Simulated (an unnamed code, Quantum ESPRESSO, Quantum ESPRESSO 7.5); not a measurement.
# Gate doping of 1T-NiTe2, 1 layer

Aim: where the induced charge goes and how the bands change when 1T-NiTe2, 1 layer is doped by a gate.

Calculated with Quantum ESPRESSO 7.5; plane-wave DFT, PBE, GBRV ultrasoft pseudopotentials (geometry by the unnamed code with PAW datasets; geometry under PBE).

## 1. Set-up

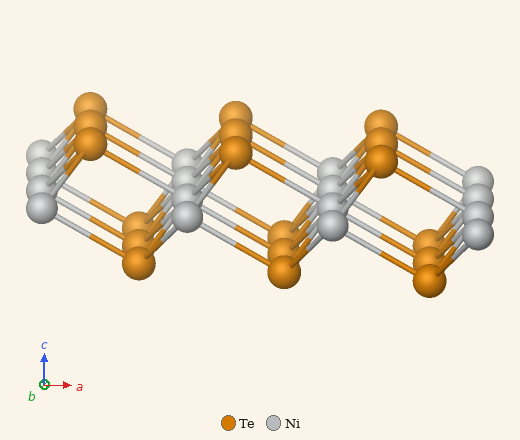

The starting structure, seen nearly edge on (tellurium orange, nickel light grey). 3×3×1 cells are drawn. Some periodic images of atoms are drawn too.

The cell holds 3 atoms: 2 Te and 1 Ni. Cell: a = 3.780 Å, b = 3.780 Å, c = 24.504 Å, α = 90.0°, β = 90.0°, γ = 120.0°. It derives from NiTe2. Vacuum lies along c.

This run has no spin polarisation, although Ni can carry a moment. A spin-polarised state was not tried and may lie lower.

## 2. Relaxation with the unnamed code

The geometry comes first, from a plane-wave PAW code, so that the later runs on this slab share one structure.

input.yaml

```yaml
crystal:
  lattice:
    - [3.78, 0.0, 0.0]
    - [-1.89, 3.2735760263, 0.0]
    - [0.0, 0.0, 24.503961661]
  atoms:
    - { symbol: Te, position: [0.6666666667, 0.3333333333, 0.4489070034] }
    - { symbol: Ni, position: [0.0, 0.0, 0.5] }
    - { symbol: Te, position: [0.3333333333, 0.6666666667, 0.5510929966] }
kpoints:
  mp_grid: { grid: [12, 12, 1] }
hamiltonian:
  xc: pbe
scf:
  occupations: { method: fermi_dirac, width: 0.05 }
  convergence: { dr2_threshold: 1.0e-08 }
efield:
  axis: 3
  dipole_correction: true
  ramp_position: 0.97
  ramp_width: 0.04
relax:
  f_tol: 0.01
  cell: { fix: [c, alpha, beta] }
output:
  write_potential: true
  write_density: true
  volumetric_format: npy
```

Started as:

```
> dft run input.yaml --threads 4 --pin off --max-ram 8192MiB --backend cpu --events-out ev --progress --plain --runs-dir out
```

Numbers of over 12 decimals in the logs are rounded to 6 here.

The log of the run:

```text
Warning: relax.cell: scf.convergence.dr2_threshold = 1e-8 eV is looser than the 3e-10 eV advised for a relaxation that steers and ends on the stress (1e-10 eV for each atom of the cell: 3). What an SCF threshold leaves in a stress goes as its square root, and in the free energy as the threshold itself, and one threshold admits the most on a small cell: [figures from the program's tests cut] Set scf.convergence.dr2_threshold to 3e-10 eV or tighter. The threshold is an SCF's pass mark: one that does not reach it within its budget of iterations ends unconverged, or closes short of it on a stop that the run arms, and scf.convergence.dr2_threshold's page says what that costs each kind of run
Engine: dft, aarch64-unknown-linux-gnu
Pseudopotentials: kind: paw
Pseudopotential: Te, paw, valence charge 16, recommended cutoff 420 eV (normal), Te.paw
Pseudopotential: Ni, paw, valence charge 18, recommended cutoff 420 eV (normal), Ni.paw
Functional definition: PBE
  parameter kappa = 0.804
  parameter beta = 0.066725
  exchange = pbe_x(kappa = kappa, mu = beta*pi^2/3)
  correlation = pbe_c(beta = beta)
Crystal: 3 atoms, lattice volume = 303.215 Å³
Basis set: ecut = 420 eV, 5925 PW (Γ), exchange–correlation on 54×54×360 points (8 copies of the dense FFT grid, shifted against one another)
Bands: 30, of which v1, the nominal top of the filled ones, is band 25 counted from 1 (24 counted from 0)
Symmetry: 6 space group operations
k-points: 19 of 144 (time reversal used)
Non-local potential: Te, projectors of the file, l = 0: 2, l = 1: 2, l = 2: 2, l = 3: 2
Non-local potential: Ni, projectors of the file, l = 0: 3, l = 1: 2, l = 2: 3, l = 3: 1
PAW form: soft (Blöchl's): semilocal exchange-correlation on the pseudo side does not see the compensation charge
PAW one-centre angular grid: Te, 590 points (default); XC on 64 Gauss nodes
PAW one-centre angular grid: Ni, 590 points (default); XC on 64 Gauss nodes
Initial density: superposition of atomic densities (neutral atoms: chi_scale 0, normalization atom), corrected by the library's trained network
Initial wavefunctions: pseudopotential atomic-orbital guess
Functional: x = pbe(κ = 0.804, μ = 0.219515), c = pbe(β = 0.066725)
SCF iter   1: F=—  HF=-19799.977898 eV  |F-HF|=—  |Δ(HF+E_count)|=         —  Δρ=3.69e-3  dr2=3.63e-2  ethr=1.77e-3  p=-0.000 e·Å  D=-5.02e-6 V/Å  ΔV_dip=0.00 eV  dr2_dipole=6.43e-8  V_vac-E_F(+/−)=4.34/4.34 eV  ⟨swp⟩=9.9  Hψ=3093  notcnv=0
efield: sawtooth ramp at fractional position 0.9700 (set: `efield.ramp_position`, or a place that a band, a saddle search or an elastic batch's reference lends), width 0.0400; the density the first Hamiltonian is built on has a dipole p = -0.000 e·Å; the dipole correction subtracts the counter field D = -5.02e-6 V/Å, which shifts the + side's vacuum level by +0.00 eV against the − side's; the planar-averaged density in the ramp window peaks in size at 1.1e-5 e/Å³
preconditioner: auto → LDOS  [insulator: Δε(μ)=0.166 eV  Ē_g=7.900 eV  σ=0.050 eV  W_gap=0.61  n_scr=44 (ndim 8)  ℏωp=10.0 eV  f_vac=0.738  D(μ)=0.76/eV (n_scr^D=4)  ε∞_Penn≈2.6  β→1.0]
SCF iter   2: F=—  HF=-19799.983575 eV  |F-HF|=—  |Δ(HF+E_count)|=   5.68e-3  Δρ=6.94e-3  dr2=1.21e-1  ethr=7.26e-5  p=0.000 e·Å  D=5.44e-5 V/Å  ΔV_dip=-0.00 eV  dr2_dipole=4.12e-7  V_vac-E_F(+/−)=4.39/4.39 eV  ⟨swp⟩=4.2  Hψ=1533  notcnv=0  defer=1
SCF iter   3: F=—  HF=-19799.975914 eV  |F-HF|=—  |Δ(HF+E_count)|=   7.66e-3  Δρ=2.11e-3  dr2=8.83e-3  ethr=7.26e-5  p=0.000 e·Å  D=6.54e-6 V/Å  ΔV_dip=-0.00 eV  dr2_dipole=1.96e-8  V_vac-E_F(+/−)=4.32/4.32 eV  ⟨swp⟩=2.5  Hψ=815  notcnv=0  defer=1
SCF iter   4: F=—  HF=-19799.975055 eV  |F-HF|=—  |Δ(HF+E_count)|=   8.59e-4  Δρ=2.97e-4  dr2=3.26e-4  ethr=1.77e-5  p=-0.000 e·Å  D=-7.79e-6 V/Å  ΔV_dip=0.00 eV  dr2_dipole=4.66e-9  V_vac-E_F(+/−)=4.32/4.32 eV  ⟨swp⟩=2.0  Hψ=773  notcnv=0  defer=1
SCF iter   5: F=—  HF=-19799.975025 eV  |F-HF|=—  |Δ(HF+E_count)|=   3.06e-5  Δρ=1.10e-4  dr2=2.79e-5  ethr=6.52e-7  p=-0.000 e·Å  D=-3.91e-6 V/Å  ΔV_dip=0.00 eV  dr2_dipole=1.97e-11  V_vac-E_F(+/−)=4.33/4.32 eV  ⟨swp⟩=2.9  Hψ=1003  notcnv=0  defer=1
SCF iter   6: F=—  HF=-19799.975020 eV  |F-HF|=—  |Δ(HF+E_count)|=   4.97e-6  Δρ=8.71e-6  dr2=3.49e-7  ethr=5.57e-8  p=-0.000 e·Å  D=-4.05e-6 V/Å  ΔV_dip=0.00 eV  dr2_dipole=4.26e-14  V_vac-E_F(+/−)=4.33/4.32 eV  ⟨swp⟩=2.0  Hψ=703  notcnv=0  defer=1
SCF iter   7: F=—  HF=-19799.974969 eV  |F-HF|=—  |Δ(HF+E_count)|=   5.03e-5  Δρ=5.15e-6  dr2=9.37e-8  ethr=6.98e-10  p=-0.000 e·Å  D=-4.16e-6 V/Å  ΔV_dip=0.00 eV  dr2_dipole=3.42e-12  V_vac-E_F(+/−)=4.33/4.33 eV  ⟨swp⟩=3.3  Hψ=1129  notcnv=0  defer=1
SCF iter   8: F=—  HF=-19799.974969 eV  |F-HF|=—  |Δ(HF+E_count)|=   8.42e-8  Δρ=3.78e-6  dr2=3.51e-8  ethr=1.87e-10  p=-0.000 e·Å  D=-3.94e-6 V/Å  ΔV_dip=0.00 eV  dr2_dipole=2.04e-12  V_vac-E_F(+/−)=4.33/4.33 eV  ⟨swp⟩=1.7  Hψ=607  notcnv=0  defer=1
SCF iter   9: F=-19799.974969 eV  HF=-19799.974969 eV  |F-HF|=1.29e-8  |Δ(HF+E_count)|=   4.51e-9  Δρ=2.49e-7  dr2=1.52e-10  ethr=2.00e-11  p=-0.000 e·Å  D=-4.06e-6 V/Å  ΔV_dip=0.00 eV  dr2_dipole=9.12e-14  V_vac-E_F(+/−)=4.33/4.33 eV  ⟨swp⟩=7.9  Hψ=3715  notcnv=0
SCF 1 converged in 9 iterations: F = -19799.974969 eV  dr2 = 1.52e-10
  greatest PAW one-centre occupation: 1.000 electrons in one spin orbital (limit 2), on the Ni atom at site 1 (counted from 0), in its partial waves of l = 1
relax step   1: F+E_penalty+E_count = -19799.97496949 eV  Δ(F+E_penalty+E_count) = +0.000e0 eV  max|allowed force component| = 1.059e0 eV/Å  Δτ_max = 0.0000 Å  P = +1.353 GPa  Ω = 303.215 Å³  fix = [c, alpha, beta]  reactions: c +1.402 GPa  (9 SCF iters, accepted)
Crystal: 3 atoms, lattice volume = 302.002 Å³
Initial density: handed on by an earlier stage of this run
Initial wavefunctions: those handed on with the density
iter 1 solved again at ethr=1.36e-4 eV; its pass at ethr=3.10e-3 eV (dr2=6.81e-2 eV) is discarded
SCF iter   1: F=—  HF=-19800.053759 eV  |F-HF|=—  |Δ(HF+E_count)|=         —  Δρ=6.01e-3  dr2=6.59e-2  ethr=1.36e-4  p=-0.000 e·Å  D=-3.69e-6 V/Å  ΔV_dip=0.00 eV  dr2_dipole=7.24e-15  V_vac-E_F(+/−)=4.53/4.53 eV  ⟨swp⟩=1.7  Hψ=3188  notcnv=0
[...]
SCF iter   7: F=—  HF=-19800.089865 eV  |F-HF|=—  |Δ(HF+E_count)|=   4.76e-5  Δρ=4.25e-6  dr2=1.01e-7  ethr=1.10e-9  p=-0.000 e·Å  D=-1.84e-6 V/Å  ΔV_dip=0.00 eV  dr2_dipole=4.66e-13  V_vac-E_F(+/−)=4.47/4.47 eV  ⟨swp⟩=2.5  Hψ=814  notcnv=0
SCF iter   8: F=-19800.089865 eV  HF=-19800.089865 eV  |F-HF|=1.31e-7  |Δ(HF+E_count)|=   2.12e-8  Δρ=9.58e-7  dr2=2.43e-9  ethr=2.00e-11  p=-0.000 e·Å  D=-1.89e-6 V/Å  ΔV_dip=0.00 eV  dr2_dipole=6.17e-14  V_vac-E_F(+/−)=4.47/4.47 eV  ⟨swp⟩=7.8  Hψ=3822  notcnv=0
SCF 3 converged in 8 iterations: F = -19800.089865 eV  dr2 = 2.43e-9
relax step   3: F+E_penalty+E_count = -19800.08986509 eV  Δ(F+E_penalty+E_count) = -4.266e-2 eV  max|allowed force component| = 1.206e-1 eV/Å  Δτ_max = 0.0659 Å  P = -0.093 GPa  Ω = 302.810 Å³  energy of the carried Pulay correction = +2.048e-5 eV  fix = [c, alpha, beta]  reactions: c -0.175 GPa  (8 SCF iters, accepted)
[...]
relax step   4: F+E_penalty+E_count = -19800.09140342 eV  Δ(F+E_penalty+E_count) = -1.538e-3 eV  max|allowed force component| = 6.850e-2 eV/Å  Δτ_max = 0.0293 Å  P = +0.064 GPa  Ω = 305.048 Å³  energy of the carried Pulay correction = -9.229e-5 eV  fix = [c, alpha, beta]  reactions: c +0.098 GPa  (8 SCF iters, accepted)
[...]
relax step   5: F+E_penalty+E_count = -19800.09198994 eV  Δ(F+E_penalty+E_count) = -5.865e-4 eV  max|allowed force component| = 1.689e-3 eV/Å  Δτ_max = 0.0099 Å  P = +0.003 GPa  Ω = 304.406 Å³  energy of the carried Pulay correction = -6.002e-5 eV  fix = [c, alpha, beta]  reactions: c -0.002 GPa  (6 SCF iters, accepted)
Initial wavefunctions: pseudopotential atomic-orbital guess (no wavefunctions were taken with the density)
iter 1 solved again at ethr=2.67e-6 eV; its pass at ethr=3.10e-3 eV (dr2=1.33e-3 eV) is discarded
SCF iter   1: F=—  HF=-19800.091181 eV  |F-HF|=—  |Δ(HF+E_count)|=         —  Δρ=4.24e-5  dr2=1.62e-7  ethr=2.67e-6  p=-0.000 e·Å  D=-1.48e-6 V/Å  ΔV_dip=0.00 eV  dr2_dipole=1.88e-12  V_vac-E_F(+/−)=4.45/4.45 eV  ⟨swp⟩=3.1  Hψ=4330  notcnv=0
efield: sawtooth ramp at fractional position 0.9700 (set: `efield.ramp_position`, or a place that a band, a saddle search or an elastic batch's reference lends), width 0.0400; the density the first Hamiltonian is built on has a dipole p = -0.000 e·Å; the dipole correction subtracts the counter field D = -1.48e-6 V/Å, which shifts the + side's vacuum level by +0.00 eV against the − side's; the planar-averaged density in the ramp window peaks in size at 3.8e-6 e/Å³
eigensolver tolerance schedule: the retry pair's looser diagonalisation over-reported the residual by 8225.83 of it (diagonalisation noise at an unbounded share of the residual, at the tolerance the schedule requests for it); recorded, not acted on — ethr = c·dr2/N_el stays at c = 1.0e-1
preconditioner: auto → LDOS  [insulator: Δε(μ)=0.147 eV  Ē_g=7.628 eV  σ=0.050 eV  W_gap=0.63  n_scr=44 (ndim 8)  ℏωp=10.0 eV  f_vac=0.729  D(μ)=1.23/eV (n_scr^D=6)  ε∞_Penn≈2.7  β→1.0]
SCF iter   2: F=—  HF=-19800.092041 eV  |F-HF|=—  |Δ(HF+E_count)|=   8.61e-4  Δρ=8.66e-6  dr2=1.71e-7  ethr=3.24e-10  p=-0.000 e·Å  D=-1.81e-6 V/Å  ΔV_dip=0.00 eV  dr2_dipole=2.19e-12  V_vac-E_F(+/−)=4.45/4.45 eV  ⟨swp⟩=4.1  Hψ=1715  notcnv=0
SCF iter   3: F=—  HF=-19800.092041 eV  |F-HF|=—  |Δ(HF+E_count)|=   1.73e-8  Δρ=7.72e-6  dr2=1.17e-7  ethr=3.24e-10  p=-0.000 e·Å  D=-1.53e-6 V/Å  ΔV_dip=0.00 eV  dr2_dipole=1.49e-13  V_vac-E_F(+/−)=4.45/4.45 eV  ⟨swp⟩=2.0  Hψ=1052  notcnv=0
SCF iter   4: F=—  HF=-19800.092040 eV  |F-HF|=—  |Δ(HF+E_count)|=   1.78e-6  Δρ=2.58e-6  dr2=1.57e-8  ethr=2.34e-10  p=-0.000 e·Å  D=-1.47e-6 V/Å  ΔV_dip=0.00 eV  dr2_dipole=2.52e-14  V_vac-E_F(+/−)=4.45/4.45 eV  ⟨swp⟩=1.3  Hψ=581  notcnv=0
SCF iter   5: F=-19800.092041 eV  HF=-19800.092041 eV  |F-HF|=7.21e-9  |Δ(HF+E_count)|=   1.78e-6  Δρ=3.36e-7  dr2=2.85e-10  ethr=2.00e-11  p=-0.000 e·Å  D=-1.51e-6 V/Å  ΔV_dip=0.00 eV  dr2_dipole=2.31e-14  V_vac-E_F(+/−)=4.45/4.45 eV  ⟨swp⟩=14.1  Hψ=4107  notcnv=0
SCF 6 converged in 5 iterations: F = -19800.092041 eV  dr2 = 2.85e-10
relax step   6: F+E_penalty+E_count = -19800.09204133 eV  Δ(F+E_penalty+E_count) = -5.139e-5 eV  max|allowed force component| = 1.696e-3 eV/Å  Δτ_max = 0.0000 Å  P = +0.003 GPa  Ω = 304.406 Å³  fix = [c, alpha, beta]  reactions: c -0.002 GPa  stress off target by 5.64e-3 GPa on what of the cell is left free  SCF on the basis re-selected at this cell (its energy is not comparable with the rows above)  (5 SCF iters)
basis re-selected at this cell: Δ(F+E_penalty+E_count) = -5.139e-5 eV, ΔP = -0.001 GPa vs the last step (what re-selecting the basis moved, of the pressure what is left beyond the Pulay correction that the steps carried, after the strain that the cell walked since its last selection, with what the two solves' SCF thresholds leave and, on support functions, any second-order correction that the steps lacked; it is no m [...]
SCF converged after 5 iterations
Free energy (F): -19800.092041 eV
Harris-Foulkes:  -19800.092041 eV  (|F-HF|=7.21e-9)
Internal energy: -19800.080893 eV  (E = F + TS)
E sigma→0 (E₀):  -19800.086467 eV
Entropy (-TS):   -0.011149 eV (-3.716 meV/atom)
Fermi energy:    -0.677914 eV
Dipole field:    D = -0.000002 V/Å  (p = -0.000003 e·Å, saw-weighted, corrected)
Work function:   Φ+ = 4.4541 eV   Φ− = 4.4540 eV
Levels:          The Fermi level and band energies are counted from a zero that moves with the ramp; work functions are not
--- Per-component energies (eV) ---
  E_band       = -1467.645538
  E_kinetic    = 644.335930
  E_local      = -58101.138970  (includes V_loc(G=0)·N_el)
  E_nonlocal   = 15.862204
  E_hartree    = 28789.263892
  E_xc         = -332.985738
  E_vxc        = -317.081622  (∫ρ·V_xc dr)
  E_paw        = -10956.062060  (= ΣΔE_a)
  E_vpaw       = -1288.151715  (= ΣTr[D̂ρ^β])
  E_aug_tail   = 0.000109  (compensation charges beyond the density's cutoff)
  E_efield     = 0.000000  (sawtooth field / dipole correction)
  E_vefield    = 0.000021  (∫n·V_field dr)
  E_ewald      = 20140.643742
  E_smearing   = -0.011149  (= −TS)
  E_closure    = -0.000000  (closes the sum)
  Σ components = -19800.092041   (vs F -19800.092041, Δ=0.00e0)
--- Forces (eV/Å), atoms counted from 1 ---
  atom   1  Te     0.00000000    -0.00000000     0.00169542
  atom   2  Ni    -0.00000000    -0.00000000     0.00000026
  atom   3  Te     0.00000000     0.00000000    -0.00169574
  max |Σ_I F_I| component: 6.38e-8 eV/Å
--- Stress (GPa, compression-positive) ---
        0.005639      -0.000000       0.000000
        0.000000       0.005639      -0.000000
        0.000000      -0.000000      -0.002360
  P = ⅓ Tr σ = 0.0030 GPa (0.030 kbar)
--- Band table (eV; the first three rows and the last of 19) ---
  k-point 0: bands = [... 21 lower, -2.4659, -1.4767, -0.3039, -0.3039, 0.8629, 0.8629, 3.0575, 3.3464, ... 1 higher]
  k-point 1: bands = [... 21 lower, -2.5154, -1.3682, -0.8226, -0.5014, 0.4395, 0.8560, 3.1847, 3.4619, ... 1 higher]
  k-point 2: bands = [... 21 lower, -2.6812, -1.7045, -1.0972, -0.9650, -0.3534, 0.8098, 3.4711, 3.6820, ... 1 higher]
  k-point 18: bands = [... 21 lower, -3.5696, -2.9490, -2.4101, -2.4101, -0.3955, -0.3955, 3.7227, 5.6488, ... 1 higher]
--- Relaxed structure (5 steps of the walk, 5 accepted, 1 SCFs on fresh bases) ---
  F+E_penalty+E_count = -19800.09204133 eV   max|allowed force component| = 1.696e-3 eV/Å   (the final SCF, on the basis selected at the relaxed cell)
  cell:  # Å, volume = 304.4058 Å³
    - [3.787416, 2.744409268302253e-19, 0]
    - [-1.893708, 3.279998, 0]
    - [0, 0, 24.503961661]
  atoms:
    - { symbol: Te, position: [0.666667, 0.333333, 0.444447] }
    - { symbol: Ni, position: [0, 0, 0.500000] }
    - { symbol: Te, position: [0.333333, 0.666667, 0.555553] }
```

Wall time 21 s (4 threads of Arm Neoverse V2, shared host); peak memory 0.66 GiB.

Relaxation path:

```tsv
step	energy less that of the first step (eV)	largest force component (eV/Å)	pressure (GPa)	volume (Å³)
1	0.0000	1.0591	1.35	303.21
2	-0.0722	0.5226	-0.68	302.00
3	-0.1149	0.1206	-0.09	302.81
4	-0.1164	0.0685	0.06	305.05
5	-0.1170	0.0017	0.00	304.41
6*	-0.1171	0.0017	0.00	304.41
```

Relaxation steps marked * repeat the geometry before them on a plane-wave basis chosen anew for their cell, so energy and pressure can jump there.

Forces are held to the 6 operations that the run works with; a distortion that breaks them can't arise in this run.

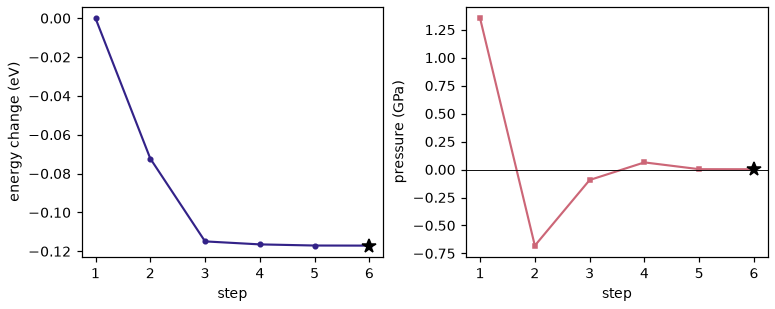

Energy and pressure along the relaxation. Stars mark steps on a basis chosen anew.

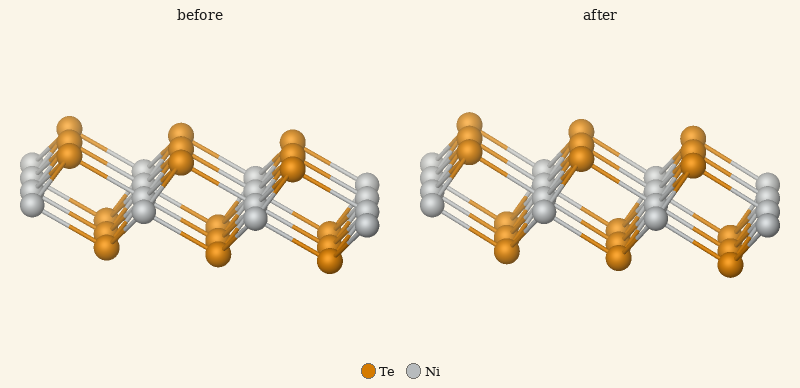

The structure before and after the relaxation, drawn at the same scale.

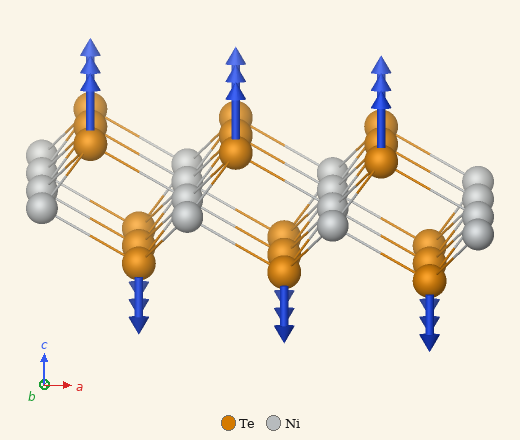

Displacements in the relaxation, exaggerated, measured against the changing cell; the longest in the cell stands for 0.11 Å. 3×3×1 cells are drawn. Some periodic images of atoms are drawn too.

```tsv
cell as run	before	after	change
a (Å)	3.780	3.787	+0.2 %
b (Å)	3.780	3.787	+0.2 %
```

The atoms that moved most (Å, along periodic axes as changes of fractional coordinates times the final cell, across vacuum about the mean position):

```tsv
atom	dx	dy	dz	length
Te3	0.000	0.000	0.109	0.109
Te1	0.000	0.000	-0.109	0.109
```

Final coordinates:

```cif
data_structure
_symmetry_space_group_name_H-M 'P 1'
_symmetry_Int_Tables_number 1
_cell_length_a 3.7874
_cell_length_b 3.7874
_cell_length_c 24.5040
_cell_angle_alpha 90.000
_cell_angle_beta 90.000
_cell_angle_gamma 120.000
_cell_volume 304.41
loop_
_atom_site_label
_atom_site_type_symbol
_atom_site_fract_x
_atom_site_fract_y
_atom_site_fract_z
_atom_site_occupancy
Te1 Te 0.66667 0.33333 0.44445 1
Ni2 Ni 0.00000 0.00000 0.50000 1
Te3 Te 0.33333 0.66667 0.55555 1
```

Numbers from this step:

```
free energy                     : -19800.0920 eV
energy at zero smearing         : -19800.0865 eV
smearing term TS                : 0.01115 eV
Fermi energy                    : -0.6779 eV
symmetry operations             : 6
work function of the upper face : 4.454 eV
work function of the lower face : 4.454 eV
dipole along the normal         : -2.82e-6 e·Å
```

(Continued in part 2 of 7.)

[Logs are printed without paths, hosts, clocks, repeated set-up lines and the standing remarks that a program may print on its own settings, such as how far it seeks lower states.]

[Hosts, paths, dates, database ids (printed as entryN), source tags and the programs' standing remarks are cut or masked in the printed files.]

[Maps of the electrostatic potential energy from the unnamed code leave out the sawtooth potential of an applied field or a dipole correction, so their vacuum need not be flat; planar profiles and work functions include it.]
